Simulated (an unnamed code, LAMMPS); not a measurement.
# Which site? a vacancy of Ag in Ag44Pt56 (at. %) with crystalline order left by the classical run (419 atoms), part 2 of 3

Aim: make a vacancy of Ag at several sites of Ag44Pt56 (at. %) with crystalline order left by the classical run (419 atoms), relax each, and compare their energies.

unnamed code; Kohn-Sham DFT, PBE, PAW (set soft_1), plane waves.

The cell: 184 Ag and 235 Pt. The quench rate of 20 K/ps is many orders above laboratory rates. The starting topology of bonds comes from the classical model. Sampling is at Γ alone, for a cell whose shortest periodic width is 19 Å. Spin–orbit coupling is left out.

So far. Step 2 (Single point at the start): The r.m.s. force at the start is 0.66 eV/Å. Step 3 (Relaxation): The relaxation converged after 59 steps, 37.2 eV below its start, with a largest force component of 0.046 eV/Å.

**4. Single point at the relaxed geometry**

The electronic structure is read at the final geometry, in a run of its own.

Contents of input.yaml:

```yaml
crystal:
  lattice:
    - [18.79821, 0.0, 0.0]
    - [0.0, 18.79821, 0.0]
    - [0.0, 0.0, 18.79821]
  atoms:
    - { symbol: Ag, position: [0.676, 0.2427, 0.65347] }
    - { symbol: Ag, position: [0.6145, 0.60313, 0.65155] }
    - { symbol: Ag, position: [0.39784, 0.94815, 0.14488] }
    - { symbol: Ag, position: [0.48492, 0.56676, 0.72003] }
    - { symbol: Ag, position: [0.09928, 0.47073, 0.08463] }
    - { symbol: Ag, position: [0.2297, 0.29533, 0.21716] }
    [... 407 atom lines left out ...]
    - { symbol: Pt, position: [0.6082, 0.60795, 0.50731] }
    - { symbol: Pt, position: [0.66544, 0.99259, 0.72075] }
    - { symbol: Pt, position: [0.28302, 0.89889, 0.65174] }
    - { symbol: Pt, position: [0.7303, 0.63951, 0.29056] }
    - { symbol: Pt, position: [0.81411, 0.02085, 0.79261] }
    - { symbol: Pt, position: [0.00818, 0.83857, 0.21825] }
kpoints:
  mp_grid: { grid: [1, 1, 1] }
hamiltonian:
  xc: pbe
  pseudopotentials: { kind: paw, paw: { folder: soft_1 } }
scf:
  occupations: { method: fermi_dirac, width: 0.1 }
output:
  forces: true
  stress: true
  populations: true
  dos:
    method: { smearing: { sigma: 0.15 } }
    de: 0.1
    projected: { site_lists: { Ag: [Ag], Pt: [Pt] } }
  eigenvalues: true
  write_density: true
  write_potential: true
  volumetric_format: npy
```

Command:

```console
> dft run input.yaml --threads 32 --pin off --max-ram 143360MiB --backend cuda --events-out ev --progress --plain --runs-dir out
```

Numbers of over 12 decimals in the logs are rounded to 6 here.

Output:

```text
[...]
GPU FFT provider: cuFFT
GPU libraries: cuBLAS 13.8.1, cuFFT 12.4.0, cuSOLVER 12.3.2
[...]
Crystal: 419 atoms, lattice volume = 6642.774 Å³
Basis set: ecut = 420 eV, 130003 PW (Γ), exchange–correlation on 256×256×256 points (8 copies of the dense FFT grid, shifted against one another)
Bands: 4636, of which v1, the nominal top of the filled ones, is band 3863 counted from 1 (3862 counted from 0)
Symmetry: 1 space group operations
[...]
k-points: 1
[...]
GPU buffer pool allocated for 2097152 grid points (all kernels)
[...]
SCF iter   1: F=—  HF=-4340375.937265 eV  |F-HF|=—  |Δ(HF+E_count)|=         —  Δρ=1.38e-1  dr2=8.68e3  ethr=3.10e-3  ⟨swp⟩=4.0  Hψ=13689  notcnv=0  defer=213
[...]
SCF iter  15: F=-4339936.276939 eV  HF=-4339936.276939 eV  |F-HF|=1.30e-8  |Δ(HF+E_count)|=   3.48e-7  Δρ=1.67e-7  dr2=1.66e-8  ethr=1.29e-12  ⟨swp⟩=14.0  Hψ=29215  notcnv=0
SCF 1 converged in 15 iterations: F = -4339936.276939 eV  dr2 = 1.66e-8
[...]
SCF converged after 15 iterations
Free energy (F): -4339936.276939 eV
[...]
Internal energy: -4339925.715311 eV  (E = F + TS)
E sigma→0 (E₀):  -4339930.996125 eV
Entropy (-TS):   -10.561628 eV (-25.207 meV/atom)
Fermi energy:    20.305675 eV
[...]
--- Forces (eV/Å), atoms counted from 1 ---
[... 419 lines of forces left out ...]
  max |Σ_I F_I| component: 4.98e-5 eV/Å
--- Stress (GPa, compression-positive) ---
        6.506630      -0.863740       0.092212
       -0.863740       9.606520       0.186838
        0.092212       0.186838      14.580839
  P = ⅓ Tr σ = 10.2313 GPa (102.313 kbar)
--- Band table (eV) ---
[... left out ...]
--- Löwdin populations: 419 sites ---
  site symbol       q [e]
[... 419 lines, one an atom, left out ...]
  spilling = 0.006841 (of n_electrons = 7726.000000)
```

Elapsed: 20 s, on 1 × NVIDIA GB200 with 32 threads of Arm Neoverse V2, shared host; peak memory 6.2 GiB; 55 s of CPU time.

That memory is the host's; the program planned 52.8 GiB on the GPU.

The run gave:

```yaml
free_energy: -4339936.2769 eV
free_energy_per_atom: -10357.8431 eV/atom
scf_cycles: 15
pressure: 10.23 GPa
r_m_s_force_component: 0.00535 eV/Å
longest_force: 0.04642 eV/Å
fermi_energy: 20.31 eV
levels_partly_filled_by_over_2_per_cent: 123
spilling_of_the_projection: 0.006841
```

States in the cell by windows of 1 eV, zero at the Fermi level; some projections on atomic orbitals stand beside the total:

```
from (eV)  to (eV)  total   Pt d   Ag d  Pt s  Ag s
      -14      -10    0.0    0.0    0.0   0.0   0.0
      -10       -9    1.1    0.0    0.0   0.8   0.3
       -9       -8   21.1    0.4    0.2  14.7   5.6
       -8       -7   48.6    3.3    2.7  30.2  11.8
       -7       -6  307.8   86.6  120.1  68.5  30.3
       -6       -5  751.4  250.2  427.0  30.7  38.5
       -5       -4  824.7  277.2  504.6  17.0  16.8
       -4       -3  769.3  320.8  400.8  19.3  17.2
       -3       -2  613.4  369.7  199.4  16.7  15.4
       -2       -1  534.4  403.0   94.6  13.9  11.2
       -1        0  499.9  411.0   52.6  15.0  11.3
        0        1  188.1  116.7   12.3  24.8  18.6
        1        2  124.0   37.3    6.5  28.9  23.3
        2        3   75.6   14.9    2.8  14.6  12.3
        3        4  128.7   15.5    3.8  28.7  21.4
        4        5  103.7    8.6    2.2  23.2  18.0
```

The stored curve holds about 4372 of the 7726 electrons; the rest, give or take the few that broadening carries across the Fermi level, lie in deeper levels below its range.

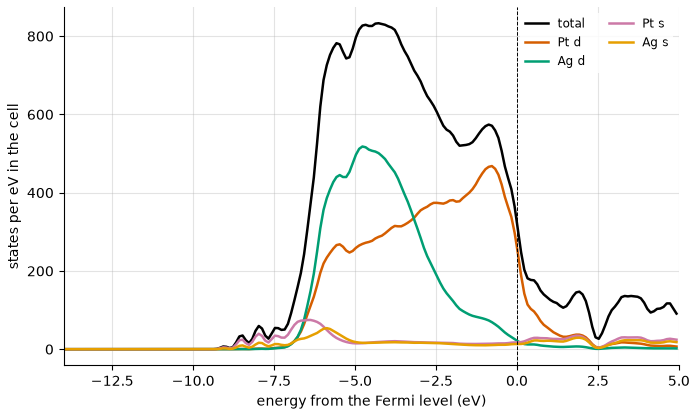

Total and projected density of states, with the broadening of the input.

Not all projections were asked for or kept, so they needn't add up to the total.

The levels nearest the highest filled one (over half full), pooled over k-points and spins:

```
level less the highest filled one (eV)  occupation
                               -0.0319        1.17
                               -0.0253        1.14
                               -0.0195        1.11
                               -0.0094        1.06
                               -0.0065        1.05
                                     0        1.01
                                0.0068        0.98
                                 0.008       0.973
                                0.0103       0.962
                                0.0169       0.929
                                0.0243       0.893
                                0.0329        0.85
```

123 levels are partly filled, by over 2 % (at Γ alone), as in a metal. Within 0.4 eV of the Fermi level the largest share is Pt d (82 % of the projected weight).

**5. Vacancy of Ag, site Ag125**

The site has 10 bonded neighbours (Ag7Pt3) at 2.75 Å on average. The change is made in the relaxed cell and the atoms are relaxed again.

input.yaml, the sections that differ from step 4:

```yaml
crystal:
  lattice:
    - [18.79821, 0.0, 0.0]
    - [0.0, 18.79821, 0.0]
    - [0.0, 0.0, 18.79821]
  atoms:
    [... atom lines 1 to 121 left out ...]
    - { symbol: Ag, position: [0.90805, 0.92612, 0.07797] }
    - { symbol: Ag, position: [0.19082, 0.98981, 0.78965] }
    - { symbol: Ag, position: [0.24323, 0.38276, 0.47318] }
    - { symbol: Ag, position: [0.00485, 0.69879, 0.00521] }
    - { symbol: Ag, position: [0.33001, 0.53915, 0.215] }
    - { symbol: Ag, position: [0.36902, 0.67138, 0.57924] }
    - { symbol: Ag, position: [0.11561, 0.60364, 0.1523] }
    [... atom lines 129 to 418 left out ...]
output:
  forces: true
  eigenvalues: true
relax:
  f_tol: 0.05
  max_steps: 90
# kpoints, hamiltonian, scf: as in step 4
```

Output:

```text
[...]
Crystal: 418 atoms, lattice volume = 6642.774 Å³
Basis set: ecut = 420 eV, 130003 PW (Γ), exchange–correlation on 256×256×256 points (8 copies of the dense FFT grid, shifted against one another)
Bands: 4625, of which v1, the nominal top of the filled ones, is band 3854 counted from 1 (3853 counted from 0)
Symmetry: 1 space group operations
[...]
k-points: 1
[...]
SCF iter   1: F=—  HF=-4332785.137910 eV  |F-HF|=—  |Δ(HF+E_count)|=         —  Δρ=1.38e-1  dr2=8.75e3  ethr=3.10e-3  ⟨swp⟩=4.0  Hψ=13639  notcnv=0  defer=221
[...]
SCF iter   2: F=—  HF=-4332498.330317 eV  |F-HF|=—  |Δ(HF+E_count)|=    2.87e2  Δρ=7.37e-2  dr2=3.60e3  ethr=3.10e-3  ⟨swp⟩=2.0  Hψ=7786  notcnv=0  defer=494
[...]
SCF iter  11: F=-4332345.297548 eV  HF=-4332345.297596 eV  |F-HF|=4.79e-5  |Δ(HF+E_count)|=   9.36e-6  Δρ=1.17e-5  dr2=5.80e-5  ethr=8.11e-10  ⟨swp⟩=10.0  Hψ=21098  notcnv=0
SCF 1 converged in 11 iterations: F = -4332345.297548 eV  dr2 = 5.80e-5
[...]
relax step   1: F+E_penalty+E_count = -4332345.29754806 eV  Δ(F+E_penalty+E_count) = +0.000e0 eV  max|allowed force component| = 1.255e0 eV/Å  Δτ_max = 0.0000 Å  (11 SCF iters, dr2 threshold 6.25e-5 eV, accepted)
[... from here on, the SCF cycles and remarks between the steps are left out ...]
relax step   2: F+E_penalty+E_count = -4332345.81085107 eV  Δ(F+E_penalty+E_count) = -5.133e-1 eV  max|allowed force component| = 4.826e-1 eV/Å  Δτ_max = 0.1949 Å  (7 SCF iters, dr2 threshold 9.84e-5 eV, accepted)
relax step   3: F+E_penalty+E_count = -4332346.02793198 eV  Δ(F+E_penalty+E_count) = -2.171e-1 eV  max|allowed force component| = 2.375e-1 eV/Å  Δτ_max = 0.1947 Å  (8 SCF iters, dr2 threshold 1.46e-5 eV, accepted)
relax step   4: F+E_penalty+E_count = -4332346.17640576 eV  Δ(F+E_penalty+E_count) = -1.485e-1 eV  max|allowed force component| = 2.128e-1 eV/Å  Δτ_max = 0.2000 Å  (7 SCF iters, dr2 threshold 8.34e-6 eV, accepted)
relax step   5: F+E_penalty+E_count = -4332346.28059789 eV  Δ(F+E_penalty+E_count) = -1.042e-1 eV  max|allowed force component| = 1.555e-1 eV/Å  Δτ_max = 0.1940 Å  (7 SCF iters, dr2 threshold 1.10e-5 eV, accepted)
relax step   6: F+E_penalty+E_count = -4332346.36834693 eV  Δ(F+E_penalty+E_count) = -8.775e-2 eV  max|allowed force component| = 1.738e-1 eV/Å  Δτ_max = 0.1951 Å  (7 SCF iters, dr2 threshold 1.29e-5 eV, accepted)
relax step   7: F+E_penalty+E_count = -4332346.45225250 eV  Δ(F+E_penalty+E_count) = -8.391e-2 eV  max|allowed force component| = 1.849e-1 eV/Å  Δτ_max = 0.1906 Å  (7 SCF iters, dr2 threshold 1.61e-5 eV, accepted)
relax step   8: F+E_penalty+E_count = -4332346.54534036 eV  Δ(F+E_penalty+E_count) = -9.309e-2 eV  max|allowed force component| = 2.385e-1 eV/Å  Δτ_max = 0.1953 Å  (7 SCF iters, dr2 threshold 3.42e-5 eV, accepted)
relax step   9: F+E_penalty+E_count = -4332346.65029018 eV  Δ(F+E_penalty+E_count) = -1.049e-1 eV  max|allowed force component| = 2.744e-1 eV/Å  Δτ_max = 0.1954 Å  (6 SCF iters, dr2 threshold 5.69e-5 eV, accepted)
relax step  10: F+E_penalty+E_count = -4332346.76828941 eV  Δ(F+E_penalty+E_count) = -1.180e-1 eV  max|allowed force component| = 2.814e-1 eV/Å  Δτ_max = 0.1958 Å  (6 SCF iters, dr2 threshold 7.53e-5 eV, accepted)
relax step  11: F+E_penalty+E_count = -4332346.89251822 eV  Δ(F+E_penalty+E_count) = -1.242e-1 eV  max|allowed force component| = 2.273e-1 eV/Å  Δτ_max = 0.1953 Å  (6 SCF iters, dr2 threshold 7.92e-5 eV, accepted)
relax step  12: F+E_penalty+E_count = -4332347.01758084 eV  Δ(F+E_penalty+E_count) = -1.251e-1 eV  max|allowed force component| = 2.142e-1 eV/Å  Δτ_max = 0.1952 Å  (7 SCF iters, dr2 threshold 3.37e-5 eV, accepted)
relax step  13: F+E_penalty+E_count = -4332347.19069081 eV  Δ(F+E_penalty+E_count) = -1.731e-1 eV  max|allowed force component| = 2.036e-1 eV/Å  Δτ_max = 0.2000 Å  (7 SCF iters, dr2 threshold 3.00e-5 eV, accepted)
relax step  14: F+E_penalty+E_count = -4332347.28033797 eV  Δ(F+E_penalty+E_count) = -8.965e-2 eV  max|allowed force component| = 1.518e-1 eV/Å  Δτ_max = 0.1963 Å  (7 SCF iters, dr2 threshold 3.68e-5 eV, accepted)
relax step  15: F+E_penalty+E_count = -4332347.31479628 eV  Δ(F+E_penalty+E_count) = -3.446e-2 eV  max|allowed force component| = 2.032e-1 eV/Å  Δτ_max = 0.1974 Å  (8 SCF iters, dr2 threshold 1.28e-5 eV, accepted)
relax step  16: F+E_penalty+E_count = -4332347.35953083 eV  Δ(F+E_penalty+E_count) = -4.473e-2 eV  max|allowed force component| = 6.265e-2 eV/Å  Δτ_max = 0.0707 Å  (7 SCF iters, dr2 threshold 2.29e-5 eV, accepted)
relax step  17: F+E_penalty+E_count = -4332347.39107030 eV  Δ(F+E_penalty+E_count) = -3.154e-2 eV  max|allowed force component| = 8.450e-2 eV/Å  Δτ_max = 0.2000 Å  (10 SCF iters, accepted)
relax step  18: F+E_penalty+E_count = -4332347.40857472 eV  Δ(F+E_penalty+E_count) = -1.750e-2 eV  max|allowed force component| = 5.866e-2 eV/Å  Δτ_max = 0.0453 Å  (9 SCF iters, accepted)
relax step  19: F+E_penalty+E_count = -4332347.41375968 eV  Δ(F+E_penalty+E_count) = -5.185e-3 eV  max|allowed force component| = 2.311e-2 eV/Å  Δτ_max = 0.0143 Å  (8 SCF iters, accepted)
SCF converged after 8 iterations
Free energy (F): -4332347.413760 eV
[...]
Internal energy: -4332336.863237 eV  (E = F + TS)
E sigma→0 (E₀):  -4332342.138498 eV
Entropy (-TS):   -10.550523 eV (-25.240 meV/atom)
Fermi energy:    20.247618 eV
[...]
--- Forces (eV/Å), atoms counted from 1 ---
[... 418 lines of forces left out ...]
  max |Σ_I F_I| component: 2.39e-4 eV/Å
--- Band table (eV) ---
[... left out ...]
--- Relaxed structure (19 steps of the walk, 19 accepted, 0 SCFs on fresh bases) ---
[...]
atoms:
[... 418 atom lines left out ...]
```

Elapsed: 3 min, on 1 × NVIDIA GB200 with 32 threads; peak memory 4.6 GiB; 6.3 min of CPU time.

The relaxation converged after 19 steps, 2.12 eV below its start, with a largest force component of 0.023 eV/Å.

The surroundings of the place of the removed atom, after relaxation: 11 atoms, nearest first, with positions taken from that point. Atoms keep their numbers of the cell before the removal, where the removed atom was number 125.

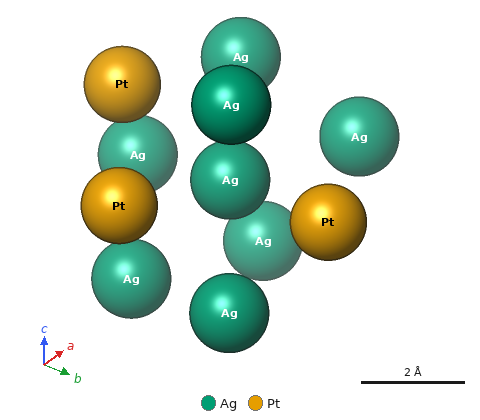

The atoms of the table, within 3.0 Å (arrows a, b, c point along x, y, z); some may hide others.

```
 atom      x      y      z  distance (Å)  bonds
 Ag56   0.38   0.01  -0.13          0.40     10
Ag175  -1.88  -0.54   1.36          2.38     12
 Ag98  -1.25   2.06   0.04          2.41     11
 Ag43  -2.19  -0.47  -1.32          2.59     12
Ag137   0.68   0.05   2.57          2.66     11
Pt198  -0.08  -2.37  -1.39          2.75     12
Pt257   0.13  -2.45   1.27          2.76     12
Ag168  -0.01   0.29  -2.90          2.92     11
 Ag75   2.52  -1.58  -0.06          2.97     12
Pt376   2.28   0.98  -1.68          3.00     11
Ag111   1.49   2.35   1.20          3.03     13
```

The column of bonds counts only the pairs Pt-Pt within 3.38 Å, Pt-Ag within 3.38 Å, Ag-Ag within 3.38 Å; other neighbours, such as metal atoms beside each other in a compound, aren't counted, and periodic images can show an atom twice.

The largest move is 2.61 Å, by Ag56.

**6. Vacancy of Ag, site Ag160**

The site has 14 bonded neighbours (Ag5Pt9) at 3.01 Å on average. 

Input and log are left out; they have the form of those shown for this kind of step.

Elapsed: 58 s, on 1 × NVIDIA GB200 with 32 threads of Arm Neoverse V2, shared host; peak memory 4.6 GiB.

The relaxation converged after 5 steps, 0.130 eV below its start, with a largest force component of 0.035 eV/Å.

**7. Vacancy of Ag, site Ag178**

The site has 12 bonded neighbours (Ag7Pt5) at 2.86 Å on average. 

Input and log are left out; they have the form of those shown for this kind of step.

Wall time 2.7 min (1 × NVIDIA GB200 with 32 threads of Arm Neoverse V2, shared host); peak memory 4.5 GiB.

The relaxation converged after 16 steps, 0.706 eV below its start, with a largest force component of 0.029 eV/Å.

The surroundings of the place of the removed atom, after relaxation: 10 atoms, nearest first, with positions taken from that point. Atoms keep their numbers of the cell before the removal, where the removed atom was number 178.

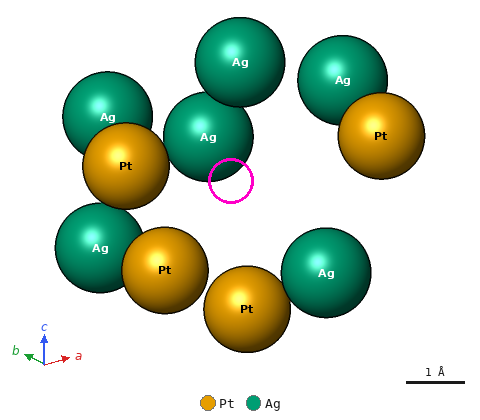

The atoms of the table, within 3.1 Å (arrows a, b, c point along x, y, z); some may hide others. A ring marks the centre wherever it is empty.

```
 atom      x      y      z  distance (Å)  bonds
Pt262  -1.62  -0.31  -1.20          2.04     10
Ag114   0.12  -0.11   2.20          2.21     11
 Ag24   0.67  -1.89  -1.26          2.37     10
 Ag78  -1.38   1.72   0.96          2.40     12
Pt341   0.65   0.42  -2.66          2.77     12
 Ag44   1.29   2.45  -0.25          2.78     12
Ag183   2.68   0.42   1.12          2.94     11
Pt418   1.62  -2.20   1.16          2.97     11
  Ag1  -1.17   2.23  -1.68          3.03     12
Pt228  -2.76  -0.74   1.13          3.07     11
```

The column of bonds counts only the pairs Pt-Pt within 3.38 Å, Pt-Ag within 3.38 Å, Ag-Ag within 3.38 Å; other neighbours, such as metal atoms beside each other in a compound, aren't counted, and periodic images can show an atom twice.

The largest move is 0.87 Å, by Pt262.

(Continued in part 3 of 3.)

[Logs are printed without paths, hosts, clocks, repeated set-up lines and the standing remarks that a program may print on its own settings, such as how far it seeks lower states.]

[Hosts, paths, dates, database ids (printed as entryN), source tags and the programs' standing remarks are cut or masked in the printed files.]
